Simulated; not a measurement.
Single-point calculation of Sn (part 1 of 2)

The run: single-point calculation of Sn (P6₃/mmc, 4 atoms in the cell). Method and program: DFT, HSE06, plane waves, PAW, no spin polarisation (unnamed code).

The structure was built on a prototype by a generator. The geometry comes from this level: r2SCAN. Figures and captions count atoms from 1; the log counts them from 0 in places.

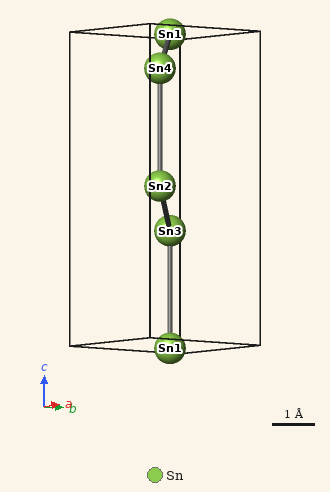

The input geometry (ball-and-stick view of the cell of the calculation, seen at an oblique angle; atoms are numbered from 1 in the order of the input). An atom can appear more than once, as a periodic image. Near neighbours in the periodic cell (some may lie outside the picture): Sn has 4 Sn at 2.84 to 2.85 Å.

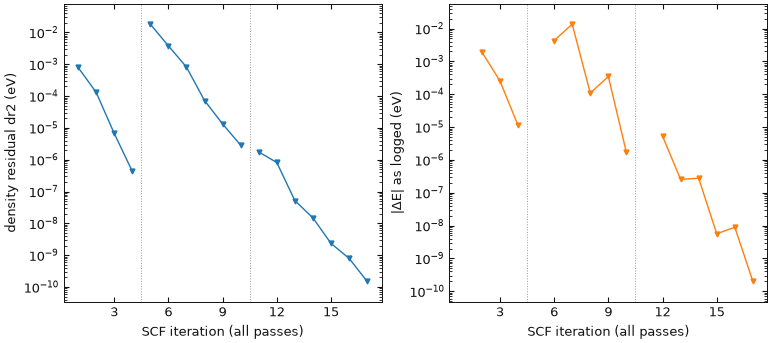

Convergence of the self-consistent field: density residual dr2 and size of the energy change against the SCF iteration. The run starts with a semilocal functional; after that each stretch between dotted lines is one SCF of the hybrid functional between two exact rebuilds of the exchange operator by the outer loop. Early passes are stopped at a loose threshold. The passes take 4, 6 and 7 iterations.

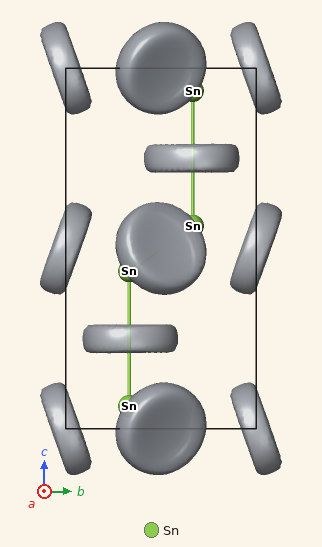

Isosurface of the electron localisation function at 0.5 (grey), seen along the a axis. Only the valence region is drawn (cores and ρ < 0.01 e/Å³ removed). Sticks mark near contacts. The outline is the cell set on symmetry axes. Along the contacts the grid gives the following. Sn–Sn (2.84 Å): the ELF peaks at about 0.70 between the atoms. In a PAW calculation such maps are meaningful between the atoms, not at the nuclei.

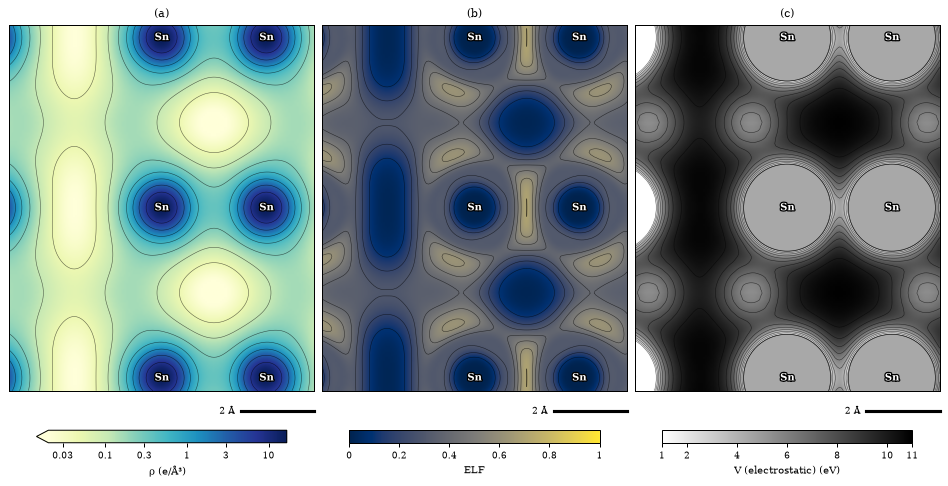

(a) valence charge density (pseudo); (b) ELF; (c) electrostatic potential (local pseudopotential plus Hartree) felt by an electron on the (11̄0) plane of the conventional cell. Grey discs, where drawn, cover atomic cores. Atoms in the plane: Sn. Sn–Sn (2.85 Å): the density is about 0.35 e/Å³ at the midpoint; the ELF peaks at about 0.70 between the atoms. Away from the nuclei the density in this plane falls to 0.02 e/Å³ at its lowest. Outside the cores the potential energy rises away from the atoms and is highest about 2.7 Å from the nearest atoms; outside the discs it spans about 9 eV, and its zero is arbitrary.

These pictures come from the run below.

## The input
```yaml
crystal:
  lattice:
    - [4.6349415438, 0.0, 0.0]
    - [-2.3174707719, 4.013977122, 0.0]
    - [0.0, 0.0, 7.6138913059]
  atoms:
    - { symbol: Sn, position: [0.3333333333, 0.6666666667, 0.0002405641] }
    - { symbol: Sn, position: [0.6666666667, 0.3333333333, 0.5002405641] }
    - { symbol: Sn, position: [0.3333333333, 0.6666666667, 0.3747594359] }
    - { symbol: Sn, position: [0.6666666667, 0.3333333333, 0.8747594359] }
kpoints:
  mp_grid: { grid: [6, 6, 2] }
  band_path:
    path:
      - [0.0, 0.0, 0.0]
      - [0.5, 0.0, 0.0]
      - [0.3333333333, 0.3333333333, 0.0]
      - [0.0, 0.0, 0.5]
      - [0.5, 0.0, 0.5]
      - [0.3333333333, 0.3333333333, 0.5]
      - [0.0, 0.0, 0.1]
      - [0.0, 0.0, 0.25]
    npoints: 1
hamiltonian:
  xc: hse06
scf:
  occupations: { method: fermi_dirac, width: 0.02 }
  n_extra_bands: 5
output:
  forces: true
  stress: true
  eigenvalues: true
  write_density: true
  write_potential: true
  elf: true
  volumetric_format: npy
```

Launch command:
```bash
dft run input.yaml --threads 2 --pin off --max-ram 2211MiB --backend cpu --events-out ev --progress --plain --runs-dir out
```

## What the program printed
```
Warning: output.stress: scf.convergence.dr2_threshold = 1e-7 eV (the SCF's general default) is looser than the 4e-10 eV advised for a printed stress (1e-10 eV for each atom of the cell: 4). What an SCF threshold leaves in a stress goes as its square root, and in the free energy as the threshold itself, and one threshold admits the most on a small cell: of the crystals measured, under no hybrid functional and no lock of the moments, on runs that ended without the residual-converged pass, on stresses that held no estimate of that error, the worst erred by over 100 MPa in a component at 1e-7 eV an atom and by under 5 at 1e-10. Set scf.convergence.dr2_threshold to 4e-10 eV or tighter. The threshold is an SCF's pass mark: one that does not reach it within its budget of iterations ends unconverged, or closes short of it on a stop that the run arms, and scf.convergence.dr2_threshold's page says what that costs each kind of run
Warning: output.stress: scf.exx.energy_threshold = 1e-6 eV is looser than the 4e-8 eV advised for a stress under a hybrid functional (1e-8 eV for each atom of the cell: 4). Every SCF of the exchange loop can meet its threshold on dr2 while the loop round them stops early: no threshold on dr2 bounds what that leaves in the stress. Set scf.exx.energy_threshold to 4e-8 eV or tighter. The threshold is the loop's pass mark: a loop that does not reach it within its budget of cycles ends unconverged, and scf.exx.energy_threshold's page has the law
scf.n_extra_bands = 5 over 28 filled bands (N_el = 56.0): the run solves 33 bands
Engine: dft, aarch64-unknown-linux-gnu
Pseudopotentials: kind: paw
Pseudopotential: Sn, paw, valence charge 14, recommended cutoff 420 eV (normal), Sn.paw
Functional definition: HSE06
  parameter a = 0.25
  parameter omega = 0.11/bohr
  exchange = pbe_x - a*pbe_x_sr(omega) + a*exact_x_sr(omega)
  correlation = pbe_c
Crystal: 4 atoms, lattice volume = 141.653 Å³
Basis set: ecut = 420 eV, 2779 PW (Γ), exchange–correlation on 64×64×108 points (8 copies of the dense FFT grid, shifted against one another)
Bands: 33, of which v1, the nominal top of the filled ones, is band 28 counted from 1 (27 counted from 0)
Symmetry: 24 space group operations
Space group: P63/mmc (ITA 194), of the structure as read, at distance tolerance 5.2e-5 Å
k-points: 14 of 72
Non-local potential: Sn, projectors of the file, l = 0: 2, l = 1: 2, l = 2: 2, l = 3: 2
PAW form: soft (Blöchl's): semilocal exchange-correlation on the pseudo side does not see the compensation charge
PAW frozen core: Sn, regenerated for the run's functional, and the local potential with it (the file was generated under x = pbe(κ = 0.804, μ = 0.2195149727645171), c = pbe(β = 0.06672455060314922))
PAW one-centre angular grid: Sn, 590 points (default); XC on 64 Gauss nodes
Initial density: superposition of atomic densities (neutral atoms: chi_scale 0, normalization atom), corrected by the library's trained network
Initial wavefunctions: pseudopotential atomic-orbital guess
Functional: x = pbe(κ = 0.804, μ = 0.2195149727645171), c = pbe(β = 0.06672455060314922), warm-up for x = pbe(κ = 0.804, μ = 0.2195149727645171) + 0.25 (exact − pbe) at short range (hse, ω = 0.20786987370883472 Å⁻¹), c = pbe(β = 0.06672455060314922); HSE06 as pw.x's `hse` composes it (authors' and Libxc's form: `xc: wpbeh`)
SCF iter   1: F=—  HF=-24096.772115 eV  |F-HF|=—  |Δ(HF+E_count)|=         —  Δρ=6.44e-4  dr2=7.98e-4  ethr=1.77e-3  ⟨swp⟩=9.3  Hψ=2095  notcnv=0
preconditioner: auto → none  [insulator: Δε(μ)=0.175 eV  Ē_g=19.073 eV  σ=0.020 eV  W_gap=0.97  n_scr=34 (ndim 8)  ℏωp=23.3 eV  f_vac=0.098  D(μ)=0.05/eV (n_scr^D=0)]
SCF iter   2: F=—  HF=-24096.774041 eV  |F-HF|=—  |Δ(HF+E_count)|=   1.93e-3  Δρ=2.95e-4  dr2=1.32e-4  ethr=1.42e-6  ⟨swp⟩=7.0  Hψ=1825  notcnv=0  defer=7
iter 3 solved again at ethr=1.06e-8 eV; its pass at ethr=2.35e-7 eV (dr2=5.93e-6 eV) is discarded
SCF iter   3: F=—  HF=-24096.774296 eV  |F-HF|=—  |Δ(HF+E_count)|=   2.55e-4  Δρ=6.06e-5  dr2=6.74e-6  ethr=1.06e-8  ⟨swp⟩=4.4  Hψ=2433  notcnv=0  defer=1
SCF iter   4: F=-24096.774308 eV  HF=-24096.774307 eV  |F-HF|=9.93e-7  |Δ(HF+E_count)|=   1.13e-5  Δρ=1.74e-5  dr2=4.35e-7  ethr=1.06e-8  ⟨swp⟩=4.0  Hψ=1305  notcnv=0
SCF 1 stopped early in 4 iterations: F = -24096.774308 eV  dr2 = 4.35e-7
  greatest PAW one-centre occupation: 0.990 electrons in one spin orbital (limit 2), on the Sn atom at site 3 (counted from 0), in its partial waves of l = 2
Initial density: handed on by an earlier stage of this run
Initial wavefunctions: those handed on with the density
Functional: x = pbe(κ = 0.804, μ = 0.2195149727645171) + 0.25 (exact − pbe) at short range (hse, ω = 0.20786987370883472 Å⁻¹), c = pbe(β = 0.06672455060314922); HSE06 as pw.x's `hse` composes it (authors' and Libxc's form: `xc: wpbeh`)
Exchange kernel: α = 0.2500, screened, ω = 0.2079 Å⁻¹, Wigner–Seitz truncation, v(0) = 1041.0618 eV·Å³, q-mesh 6×6×2, nearest image of the exchange supercell L = 15.23 Å, pair-density grid 20×20×32, without the augmentation charges, whose exchange is taken in its separable form by FFT convolution over the k-point mesh (sized by the pseudopotential files, 27×27×54 at the most), smooth part of the exact exchange by density-matrix convolution
Frozen-core exchange: fock
SCF iter   1: F=—  HF=-24113.390099 eV  |F-HF|=—  |Δ(HF+E_count)|=         —  Δρ=5.29e-3  dr2=1.82e-2  ethr=7.76e-9  ⟨swp⟩=13.5  Hψ=3364  notcnv=0
preconditioner: auto → none  [insulator: Δε(μ)=0.116 eV  Ē_g=21.267 eV  σ=0.020 eV  W_gap=0.89  n_scr=34 (ndim 8)  ℏωp=23.3 eV  f_vac=0.091  D(μ)=0.20/eV (n_scr^D=0)]
SCF iter   2: F=—  HF=-24113.385792 eV  |F-HF|=—  |Δ(HF+E_count)|=   4.31e-3  Δρ=1.92e-3  dr2=3.80e-3  ethr=7.76e-9  ⟨swp⟩=5.6  Hψ=2075  notcnv=0
SCF iter   3: F=—  HF=-24113.399430 eV  |F-HF|=—  |Δ(HF+E_count)|=   1.36e-2  Δρ=1.11e-3  dr2=8.15e-4  ethr=7.76e-9  ⟨swp⟩=6.3  Hψ=2183  notcnv=0
SCF iter   4: F=—  HF=-24113.399321 eV  |F-HF|=—  |Δ(HF+E_count)|=   1.09e-4  Δρ=1.63e-4  dr2=7.25e-5  ethr=7.76e-9  ⟨swp⟩=4.3  Hψ=1658  notcnv=0
SCF iter   5: F=—  HF=-24113.399668 eV  |F-HF|=—  |Δ(HF+E_count)|=   3.47e-4  Δρ=1.07e-4  dr2=1.33e-5  ethr=7.76e-9  ⟨swp⟩=5.6  Hψ=1661  notcnv=0
SCF iter   6: F=-24113.399666 eV  HF=-24113.399666 eV  |F-HF|=3.10e-8  |Δ(HF+E_count)|=   1.68e-6  Δρ=9.93e-6  dr2=2.85e-6  ethr=7.76e-9  ⟨swp⟩=3.0  Hψ=969  notcnv=0
SCF 2 stopped early in 6 iterations: F = -24113.399666 eV  dr2 = 2.85e-6
  Residual-converged pass: ⟨swp⟩=4.1  Hψ=1402  notcnv=0  max |occ|·‖R‖ = 6.6e-6 eV (tolerance 6.7e-6 eV)  dr2=2.85e-6  dr2_onsite=3.33e-8  max |Δocc| = 6.7e-9
  greatest PAW one-centre occupation: 0.991 electrons in one spin orbital (limit 2), on the Sn atom at site 3 (counted from 0), in its partial waves of l = 2
hybrid outer 1: dexx = +1.613e-2 eV, tail = 9.45e-5 eV
Exchange kernel: α = 0.2500, screened, ω = 0.2079 Å⁻¹, Wigner–Seitz truncation, v(0) = 1041.0618 eV·Å³, q-mesh 6×6×2, nearest image of the exchange supercell L = 15.23 Å, pair-density grid 20×20×32, without the augmentation charges, whose exchange is taken in its separable form by FFT convolution over the k-point mesh (sized by the pseudopotential files, 27×27×54 at the most), smooth part of the exact exchange by density-matrix convolution
Frozen-core exchange: fock
```

Cost: the HSE06 single point behind this (4 atoms in its input) took 3.1 min of wall time on 2 threads of Arm Neoverse V1, with a peak memory of 1.8 GiB. The host was shared with other jobs. The unnamed code was a development build.
